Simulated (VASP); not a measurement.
## Geometry relaxation of PbHNO$_{4}$ (part 1 of 5)

The run: geometry relaxation of PbHNO$_{4}$ (7 atoms in the cell). Method and program: Kohn-Sham DFT of a periodic cell, BLYP, VASP PAW PBE potentials, recommended, no spin polarisation (VASP 6.6.1).

The structure was built on a prototype by a generator; it need not be a known phase. The run did not end well. It belongs to a series of runs on one base structure; here: xc = BLYP.

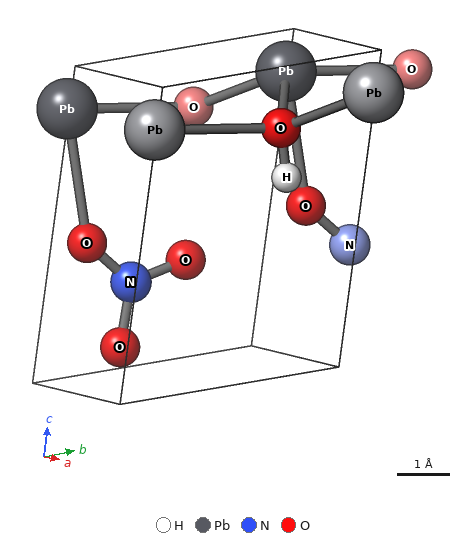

Fig. 1: The starting structure (ball-and-stick view of the cell of the calculation, seen slightly off an axis; neighbours outside the cell are drawn fainter). An atom can appear more than once, as a periodic image.

**INCAR**
```
  PREC = Accurate
  ENCUT = 600
  EDIFF = 1E-6
  ISMEAR = -1
  SIGMA = 0.05
  LREAL = False
  LASPH = True
  NELM = 100
  ALGO = Normal
  ISIF = 3
  LWAVE = False
  LCHARG = False
  GGA = B5
  ALDAX = 1.0
  AGGAX = 1.0
  AGGAC = 1.0
  ALDAC = 0.0
  IBRION = 2
  NSW = 40
  EDIFFG = -0.01
  KPAR = 4
```

**KPOINTS**
```
regular mesh
0
Gamma
  7 7 5
```

**POSCAR**
```
HPbNO4
1.0
    4.2040700000      0.0000000000      0.0000000000
    2.0217200000      3.8395200000      0.0000000000
    2.0468600000      1.2790000000      6.2813200000
H Pb N O
1 1 1 4
Direct
    0.8914500000      0.6820200000      0.6279600000
    0.1442600000      0.9287200000      0.8835200000
    0.2567000000      0.2886100000      0.3017100000
    0.8310800000      0.6505600000      0.7840500000
    0.3869400000      0.2238000000      0.1129500000
    0.3110400000      0.0357600000      0.4585600000
    0.0772600000      0.6063300000      0.3227500000
```

Command:
```bash
cat potpaw_PBE.64/H/POTCAR potpaw_PBE.64/Pb_d/POTCAR potpaw_PBE.64/N/POTCAR potpaw_PBE.64/O/POTCAR > POTCAR
mpirun -np 4 vasp_std > vasp.out
```

**OSZICAR**
```
N       E                     dE             d eps       ncg     rms          rms(c)
DAV:   1     0.549105918567E+03    0.54911E+03   -0.24214E+04  6396   0.197E+03
DAV:   2     0.224441108741E+02   -0.52666E+03   -0.51269E+03  7686   0.498E+02
DAV:   3    -0.409435465089E+02   -0.63388E+02   -0.62014E+02  7730   0.186E+02
DAV:   4    -0.438473609361E+02   -0.29038E+01   -0.28891E+01  8686   0.426E+01
DAV:   5    -0.439313100054E+02   -0.83949E-01   -0.83903E-01  8236   0.681E+00    0.154E+01
DAV:   6    -0.384181172836E+02    0.55132E+01   -0.26745E+01  9056   0.397E+01    0.614E+00
DAV:   7    -0.383214995331E+02    0.96618E-01   -0.23501E+00  6596   0.106E+01    0.353E+00
DAV:   8    -0.382780936495E+02    0.43406E-01   -0.64456E-01  8404   0.556E+00    0.109E+00
DAV:   9    -0.382596156165E+02    0.18478E-01   -0.13071E-01  8474   0.299E+00    0.420E-01
DAV:  10    -0.382604793423E+02   -0.86373E-03   -0.20787E-02  8202   0.123E+00    0.165E-01
DAV:  11    -0.382603654904E+02    0.11385E-03   -0.18175E-03  8200   0.369E-01    0.675E-02
DAV:  12    -0.382604394646E+02   -0.73974E-04   -0.85737E-04  7660   0.195E-01    0.388E-02
DAV:  13    -0.382604214043E+02    0.18060E-04   -0.11618E-04  8440   0.945E-02    0.121E-02
DAV:  14    -0.382604227424E+02   -0.13381E-05   -0.26646E-05  7460   0.347E-02    0.514E-03
DAV:  15    -0.382604223994E+02    0.34301E-06   -0.17538E-06  6092   0.130E-02
   1 F= -.38260422E+02 E0= -.38260422E+02  d E =-.382604E+02
       N       E                     dE             d eps       ncg     rms          rms(c)
DAV:   1    -0.383844329628E+02   -0.12401E+00   -0.40528E+01  6732   0.654E+01    0.395E+00
DAV:   2    -0.381696937371E+02    0.21474E+00   -0.20029E+00  8650   0.136E+01    0.181E+00
DAV:   3    -0.381092550717E+02    0.60439E-01   -0.20203E-01  8500   0.585E+00    0.688E-01
DAV:   4    -0.381037065278E+02    0.55485E-02   -0.39985E-02  8772   0.228E+00    0.280E-01
DAV:   5    -0.381032800540E+02    0.42647E-03   -0.47923E-03  9106   0.579E-01    0.128E-01
DAV:   6    -0.381031933877E+02    0.86666E-04   -0.72841E-04  8992   0.250E-01    0.397E-02
DAV:   7    -0.381031901506E+02    0.32372E-05   -0.19112E-04  8328   0.972E-02    0.177E-02
DAV:   8    -0.381031866660E+02    0.34846E-05   -0.43770E-05  8320   0.626E-02    0.840E-03
DAV:   9    -0.381031860652E+02    0.60083E-06   -0.74907E-06  6728   0.206E-02
   2 F= -.38103186E+02 E0= -.38103186E+02  d E =0.157236E+00
       N       E                     dE             d eps       ncg     rms          rms(c)
DAV:   1    -0.384499340181E+02   -0.34675E+00   -0.22626E+01  6760   0.477E+01    0.312E+00
DAV:   2    -0.383151449976E+02    0.13479E+00   -0.11118E+00  8604   0.103E+01    0.126E+00
DAV:   3    -0.382860061089E+02    0.29139E-01   -0.92271E-02  7470   0.400E+00    0.490E-01
DAV:   4    -0.382836952313E+02    0.23109E-02   -0.19078E-02  9108   0.149E+00    0.183E-01
DAV:   5    -0.382835959155E+02    0.99316E-04   -0.25974E-03  7680   0.437E-01    0.859E-02
DAV:   6    -0.382835371164E+02    0.58799E-04   -0.40309E-04  9850   0.187E-01    0.317E-02
DAV:   7    -0.382835486409E+02   -0.11525E-04   -0.13140E-04  6992   0.881E-02    0.163E-02
DAV:   8    -0.382835457839E+02    0.28570E-05   -0.21413E-05  8708   0.490E-02    0.474E-03
DAV:   9    -0.382835461651E+02   -0.38120E-06   -0.31052E-06  5738   0.148E-02
   3 F= -.38283546E+02 E0= -.38283546E+02  d E =-.231238E-01
       N       E                     dE             d eps       ncg     rms          rms(c)
DAV:   1    -0.382835834034E+02   -0.37619E-04   -0.21949E-03  6780   0.476E-01    0.300E-02
DAV:   2    -0.382835700880E+02    0.13315E-04   -0.10627E-04  8586   0.100E-01    0.127E-02
DAV:   3    -0.382835668459E+02    0.32421E-05   -0.93753E-06  7400   0.404E-02    0.486E-03
DAV:   4    -0.382835666276E+02    0.21834E-06   -0.17052E-06  4074   0.156E-02
   4 F= -.38283567E+02 E0= -.38283567E+02  d E =-.231442E-01
       N       E                     dE             d eps       ncg     rms          rms(c)
DAV:   1    -0.383225723615E+02   -0.39006E-01   -0.18772E+00  6858   0.140E+01    0.128E+00
DAV:   2    -0.382912683334E+02    0.31304E-01   -0.14191E-01  6834   0.325E+00    0.387E-01
DAV:   3    -0.382876976385E+02    0.35707E-02   -0.13407E-02  7868   0.144E+00    0.131E-01
DAV:   4    -0.382874676662E+02    0.22997E-03   -0.25113E-03  9146   0.499E-01    0.515E-02
DAV:   5    -0.382874313571E+02    0.36309E-04   -0.20060E-04  8706   0.124E-01    0.255E-02
DAV:   6    -0.382874203931E+02    0.10964E-04   -0.47893E-05  7754   0.746E-02    0.996E-03
DAV:   7    -0.382874177529E+02    0.26403E-05   -0.73214E-06  7518   0.216E-02    0.350E-03
DAV:   8    -0.382874170589E+02    0.69400E-06   -0.98529E-07  3458   0.109E-02
   5 F= -.38287417E+02 E0= -.38287417E+02  d E =-.385043E-02
       N       E                     dE             d eps       ncg     rms          rms(c)
DAV:   1    -0.382881109590E+02   -0.69321E-03   -0.31954E-02  6834   0.181E+00    0.169E-01
DAV:   2    -0.382875681395E+02    0.54282E-03   -0.24655E-03  6822   0.426E-01    0.506E-02
DAV:   3    -0.382875067538E+02    0.61386E-04   -0.22841E-04  7866   0.187E-01    0.173E-02
DAV:   4    -0.382875033166E+02    0.34372E-05   -0.43405E-05  9194   0.656E-02    0.687E-03
DAV:   5    -0.382875032904E+02    0.26203E-07   -0.33440E-06  6096   0.163E-02
   6 F= -.38287503E+02 E0= -.38287503E+02  d E =-.393666E-02
       N       E                     dE             d eps       ncg     rms          rms(c)
DAV:   1    -0.383074330168E+02   -0.19930E-01   -0.70103E-01  6644   0.892E+00    0.872E-01
DAV:   2    -0.382924402349E+02    0.14993E-01   -0.59070E-02  6852   0.215E+00    0.265E-01
DAV:   3    -0.382907047000E+02    0.17355E-02   -0.63726E-03  8446   0.997E-01    0.824E-02
DAV:   4    -0.382906532406E+02    0.51459E-04   -0.10365E-03  9138   0.312E-01    0.372E-02
DAV:   5    -0.382906359975E+02    0.17243E-04   -0.73918E-05  8714   0.736E-02    0.193E-02
DAV:   6    -0.382906317951E+02    0.42025E-05   -0.21823E-05  7382   0.513E-02    0.751E-03
DAV:   7    -0.382906304304E+02    0.13646E-05   -0.41013E-06  6120   0.166E-02    0.250E-03
DAV:   8    -0.382906300090E+02    0.42147E-06   -0.77916E-07  3304   0.940E-03
   7 F= -.38290630E+02 E0= -.38290630E+02  d E =-.312672E-02
       N       E                     dE             d eps       ncg     rms          rms(c)
DAV:   1    -0.383006189336E+02   -0.99885E-02   -0.37659E-01  6644   0.652E+00    0.640E-01
DAV:   2    -0.382925553354E+02    0.80636E-02   -0.31936E-02  6850   0.157E+00    0.194E-01
DAV:   3    -0.382916252680E+02    0.93007E-03   -0.34189E-03  8420   0.729E-01    0.608E-02
DAV:   4    -0.382915964028E+02    0.28865E-04   -0.56065E-04  9146   0.229E-01    0.274E-02
DAV:   5    -0.382915865261E+02    0.98767E-05   -0.39589E-05  8670   0.538E-02    0.143E-02
DAV:   6    -0.382915836803E+02    0.28458E-05   -0.11942E-05  7396   0.380E-02    0.554E-03
DAV:   7    -0.382915827622E+02    0.91809E-06   -0.21981E-06  5206   0.124E-02
   8 F= -.38291583E+02 E0= -.38291583E+02  d E =-.407947E-02
       N       E                     dE             d eps       ncg     rms          rms(c)
DAV:   1    -0.382926010355E+02   -0.10174E-02   -0.39668E-02  6644   0.211E+00    0.208E-01
DAV:   2    -0.382917537799E+02    0.84726E-03   -0.33970E-03  6852   0.512E-01    0.628E-02
DAV:   3    -0.382916569423E+02    0.96838E-04   -0.35803E-04  8390   0.236E-01    0.198E-02
DAV:   4    -0.382916534148E+02    0.35276E-05   -0.59628E-05  9220   0.746E-02    0.895E-03
DAV:   5    -0.382916519119E+02    0.15029E-05   -0.39971E-06  6464   0.175E-02    0.462E-03
DAV:   6    -0.382916511533E+02    0.75857E-06   -0.11082E-06  3334   0.127E-02
   9 F= -.38291651E+02 E0= -.38291651E+02  d E =-.414786E-02
       N       E                     dE             d eps       ncg     rms          rms(c)
DAV:   1    -0.382924187892E+02   -0.76688E-03   -0.10281E-01  6488   0.288E+00    0.201E-01
DAV:   2    -0.382919675254E+02    0.45126E-03   -0.56976E-03  8396   0.645E-01    0.790E-02
DAV:   3    -0.382918535762E+02    0.11395E-03   -0.43545E-04  8930   0.229E-01    0.333E-02
DAV:   4    -0.382918369991E+02    0.16577E-04   -0.10134E-04  9304   0.929E-02    0.144E-02
DAV:   5    -0.382918348084E+02    0.21907E-05   -0.80044E-06  7468   0.253E-02    0.670E-03
DAV:   6    -0.382918340560E+02    0.75237E-06   -0.28085E-06  6144   0.141E-02
  10 F= -.38291834E+02 E0= -.38291834E+02  d E =-.182903E-03
       N       E                     dE             d eps       ncg     rms          rms(c)
DAV:   1    -0.382919708063E+02   -0.13600E-03   -0.11814E-02  6484   0.974E-01    0.682E-02
DAV:   2    -0.382919163785E+02    0.54428E-04   -0.65897E-04  8290   0.220E-01    0.267E-02
DAV:   3    -0.382919028015E+02    0.13577E-04   -0.49740E-05  8980   0.778E-02    0.113E-02
DAV:   4    -0.382919010016E+02    0.17999E-05   -0.11675E-05  8116   0.317E-02    0.480E-03
DAV:   5    -0.382919009892E+02    0.12415E-07   -0.79868E-07  3466   0.873E-03
  11 F= -.38291901E+02 E0= -.38291901E+02  d E =-.249836E-03
       N       E                     dE             d eps       ncg     rms          rms(c)
DAV:   1    -0.382919013069E+02   -0.30528E-06   -0.32538E-05  6556   0.513E-02    0.359E-03
DAV:   2    -0.382919010492E+02    0.25765E-06   -0.15759E-06  3206   0.116E-02
  12 F= -.38291901E+02 E0= -.38291901E+02  d E =-.249896E-03
       N       E                     dE             d eps       ncg     rms          rms(c)
DAV:   1    -0.382919380372E+02   -0.36730E-04   -0.38574E-03  6414   0.446E-01    0.180E-02
DAV:   2    -0.382919434594E+02   -0.54222E-05   -0.11178E-04  9734   0.983E-02    0.105E-02
DAV:   3    -0.382919418592E+02    0.16002E-05   -0.34077E-06  5072   0.180E-02    0.524E-03
DAV:   4    -0.382919414349E+02    0.42432E-06   -0.18890E-06  4074   0.127E-02
  13 F= -.38291941E+02 E0= -.38291941E+02  d E =-.403857E-04
       N       E                     dE             d eps       ncg     rms          rms(c)
DAV:   1    -0.382919857798E+02   -0.43921E-04   -0.34696E-02  6412   0.134E+00    0.547E-02
DAV:   2    -0.382920322632E+02   -0.46483E-04   -0.10053E-03  9936   0.294E-01    0.318E-02
DAV:   3    -0.382920174265E+02    0.14837E-04   -0.36649E-05  8938   0.543E-02    0.158E-02
DAV:   4    -0.382920130458E+02    0.43807E-05   -0.11164E-05  9530   0.361E-02    0.334E-03
DAV:   5    -0.382920129378E+02    0.10807E-06   -0.17796E-06  3660   0.117E-02
  14 F= -.38292013E+02 E0= -.38292013E+02  d E =-.111889E-03
       N       E                     dE             d eps       ncg     rms          rms(c)
DAV:   1    -0.382920159244E+02   -0.28785E-05   -0.68950E-03  6412   0.596E-01    0.244E-02
DAV:   2    -0.382920252481E+02   -0.93237E-05   -0.19855E-04  9960   0.130E-01    0.141E-02
DAV:   3    -0.382920223190E+02    0.29291E-05   -0.71083E-06  7716   0.242E-02    0.698E-03
DAV:   4    -0.382920214304E+02    0.88855E-06   -0.18585E-06  4542   0.165E-02
  15 F= -.38292021E+02 E0= -.38292021E+02  d E =-.120381E-03
       N       E                     dE             d eps       ncg     rms          rms(c)
DAV:   1    -0.382920454910E+02   -0.23172E-04   -0.27882E-03  6410   0.378E-01    0.154E-02
DAV:   2    -0.382920499683E+02   -0.44773E-05   -0.86909E-05  7662   0.766E-02    0.897E-03
DAV:   3    -0.382920489125E+02    0.10558E-05   -0.58714E-06  8370   0.209E-02    0.403E-03
DAV:   4    -0.382920486482E+02    0.26422E-06   -0.70444E-07  3330   0.111E-02
  16 F= -.38292049E+02 E0= -.38292049E+02  d E =-.272178E-04
       N       E                     dE             d eps       ncg     rms          rms(c)
DAV:   1    -0.382920747320E+02   -0.25820E-04   -0.25115E-02  6408   0.114E+00    0.465E-02
DAV:   2    -0.382921131727E+02   -0.38441E-04   -0.78096E-04  7624   0.229E-01    0.272E-02
DAV:   3    -0.382921026688E+02    0.10504E-04   -0.54986E-05  9924   0.641E-02    0.121E-02
DAV:   4    -0.382921002586E+02    0.24103E-05   -0.76251E-06  8984   0.315E-02    0.361E-03
DAV:   5    -0.382921000486E+02    0.20999E-06   -0.73465E-07  3296   0.850E-03
  17 F= -.38292100E+02 E0= -.38292100E+02  d E =-.786181E-04
       N       E                     dE             d eps       ncg     rms          rms(c)
DAV:   1    -0.382919639767E+02    0.13628E-03   -0.10060E-01  6410   0.228E+00    0.931E-02
DAV:   2    -0.382921177073E+02   -0.15373E-03   -0.31432E-03  7630   0.459E-01    0.545E-02
DAV:   3    -0.382920746443E+02    0.43063E-04   -0.22186E-04  9918   0.129E-01    0.242E-02
DAV:   4    -0.382920648491E+02    0.97952E-05   -0.30665E-05  9718   0.628E-02    0.724E-03
DAV:   5    -0.382920642322E+02    0.61693E-06   -0.31875E-06  5406   0.165E-02
  18 F= -.38292064E+02 E0= -.38292064E+02  d E =-.428017E-04
       N       E                     dE             d eps       ncg     rms          rms(c)
DAV:   1    -0.382920628962E+02    0.19529E-05   -0.50737E-02  6410   0.161E+00    0.660E-02
DAV:   2    -0.382921363557E+02   -0.73459E-04   -0.15502E-03  7652   0.324E-01    0.387E-02
DAV:   3    -0.382921132934E+02    0.23062E-04   -0.10866E-04  9868   0.912E-02    0.170E-02
DAV:   4    -0.382921081876E+02    0.51058E-05   -0.15998E-05  9730   0.451E-02    0.503E-03
DAV:   5    -0.382921081210E+02    0.66652E-07   -0.14091E-06  3470   0.116E-02
  19 F= -.38292108E+02 E0= -.38292108E+02  d E =-.866905E-04
       N       E                     dE             d eps       ncg     rms          rms(c)
DAV:   1    -0.382921381572E+02   -0.29970E-04   -0.39811E-03  6432   0.457E-01    0.217E-02
DAV:   2    -0.382921432825E+02   -0.51253E-05   -0.13453E-04  9752   0.105E-01    0.124E-02
DAV:   3    -0.382921411099E+02    0.21726E-05   -0.65293E-06  6582   0.225E-02    0.619E-03
DAV:   4    -0.382921404269E+02    0.68307E-06   -0.11814E-06  3226   0.137E-02
  20 F= -.38292140E+02 E0= -.38292140E+02  d E =-.323059E-04
       N       E                     dE             d eps       ncg     rms          rms(c)
DAV:   1    -0.382921700517E+02   -0.28942E-04   -0.35843E-02  6428   0.137E+00    0.647E-02
DAV:   2    -0.382922121814E+02   -0.42130E-04   -0.11959E-03  9778   0.315E-01    0.370E-02
DAV:   3    -0.382921927367E+02    0.19445E-04   -0.60019E-05  9268   0.673E-02    0.186E-02
DAV:   4    -0.382921867230E+02    0.60137E-05   -0.12702E-05  8592   0.390E-02    0.478E-03
DAV:   5    -0.382921864761E+02    0.24689E-06   -0.28312E-06  4396   0.145E-02
  21 F= -.38292186E+02 E0= -.38292186E+02  d E =-.783552E-04
       N       E                     dE             d eps       ncg     rms          rms(c)
DAV:   1    -0.382921851214E+02    0.16016E-05   -0.32106E-04  6440   0.130E-01    0.618E-03
DAV:   2    -0.382921855030E+02   -0.38164E-06   -0.10158E-05  8798   0.296E-02    0.343E-03
DAV:   3    -0.382921853384E+02    0.16468E-06   -0.37309E-07  3210   0.637E-03
  22 F= -.38292185E+02 E0= -.38292185E+02  d E =-.772174E-04
       N       E                     dE             d eps       ncg     rms          rms(c)
DAV:   1    -0.382921839003E+02    0.16027E-05   -0.12657E-03  6426   0.257E-01    0.123E-02
DAV:   2    -0.382921854889E+02   -0.15886E-05   -0.42532E-05  9960   0.590E-02    0.704E-03
DAV:   3    -0.382921847688E+02    0.72013E-06   -0.17255E-06  3360   0.128E-02
  23 F= -.38292185E+02 E0= -.38292185E+02  d E =-.766479E-04
       N       E                     dE             d eps       ncg     rms          rms(c)
DAV:   1    -0.382922010989E+02   -0.15610E-04   -0.17650E-03  7380   0.347E-01    0.213E-02
DAV:   2    -0.382921963487E+02    0.47502E-05   -0.46428E-05  8832   0.639E-02    0.110E-02
DAV:   3    -0.382921940555E+02    0.22931E-05   -0.61436E-06  6478   0.270E-02    0.396E-03
DAV:   4    -0.382921937334E+02    0.32215E-06   -0.67151E-07  3200   0.930E-03
  24 F= -.38292194E+02 E0= -.38292194E+02  d E =-.896456E-05
       N       E                     dE             d eps       ncg     rms          rms(c)
DAV:   1    -0.382922099959E+02   -0.15940E-04   -0.25708E-03  7380   0.419E-01    0.253E-02
DAV:   2    -0.382922033621E+02    0.66339E-05   -0.67959E-05  8864   0.776E-02    0.130E-02
DAV:   3    -0.382922000955E+02    0.32665E-05   -0.90297E-06  7208   0.327E-02    0.457E-03
DAV:   4    -0.382921996664E+02    0.42909E-06   -0.94494E-07  3206   0.105E-02
  25 F= -.38292200E+02 E0= -.38292200E+02  d E =-.148976E-04
       N       E                     dE             d eps       ncg     rms          rms(c)
DAV:   1    -0.382922384160E+02   -0.38321E-04   -0.10291E-02  7380   0.839E-01    0.507E-02
DAV:   2    -0.382922105187E+02    0.27897E-04   -0.27169E-04  8800   0.155E-01    0.261E-02
DAV:   3    -0.382921970027E+02    0.13516E-04   -0.36231E-05  8128   0.652E-02    0.916E-03
DAV:   4    -0.382921954810E+02    0.15217E-05   -0.42264E-06  5592   0.206E-02    0.359E-03
DAV:   5    -0.382921951607E+02    0.32031E-06   -0.16624E-06  3710   0.122E-02
  26 F= -.38292195E+02 E0= -.38292195E+02  d E =-.103919E-04
       N       E                     dE             d eps       ncg     rms          rms(c)
DAV:   1    -0.382922228512E+02   -0.27370E-04   -0.50293E-03  7380   0.586E-01    0.354E-02
DAV:   2    -0.382922080225E+02    0.14829E-04   -0.13257E-04  8760   0.109E-01    0.183E-02
DAV:   3    -0.382922009440E+02    0.70785E-05   -0.17498E-05  7998   0.458E-02    0.644E-03
DAV:   4    -0.382922003350E+02    0.60894E-06   -0.18478E-06  3424   0.146E-02
  27 F= -.38292200E+02 E0= -.38292200E+02  d E =-.155662E-04
```

Time and hardware: the BLYP cell relaxation behind this (7 atoms in its input) lasted 15 min of wall time on 4 MPI ranks of Intel Xeon 6975P-C (Granite Rapids). The host was shared with other jobs, which can slow a run.
